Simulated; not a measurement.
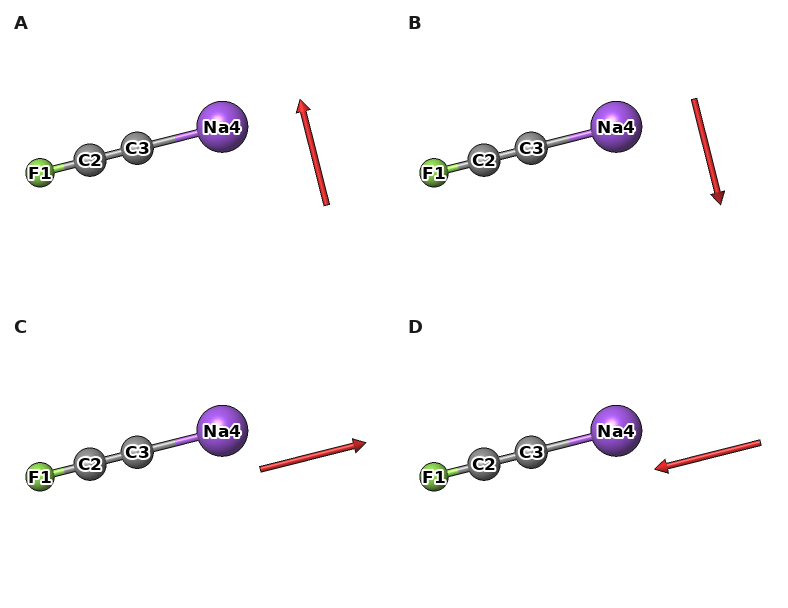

The same molecule four times, each with an arrow. The geometry was computed by an optimisation with PBE0-D4/def2-TZVP. No frequency run is at hand to confirm it as a minimum. Level of theory: RKS PBE0-D4/def2-TZVP.

Which arrow points along the dipole moment, from the negative to the positive end?

Answer. C. The dipole moment is 8.20 D; it points from the side of F1 to the side of Na4 (the outermost atoms at the two ends).

Cost: the PBE0-D4/def2-TZVP run behind this (4 atoms in its input) needed 9 s of wall time on 2 threads of Arm Neoverse V1. The host was shared, and the program was a development build.
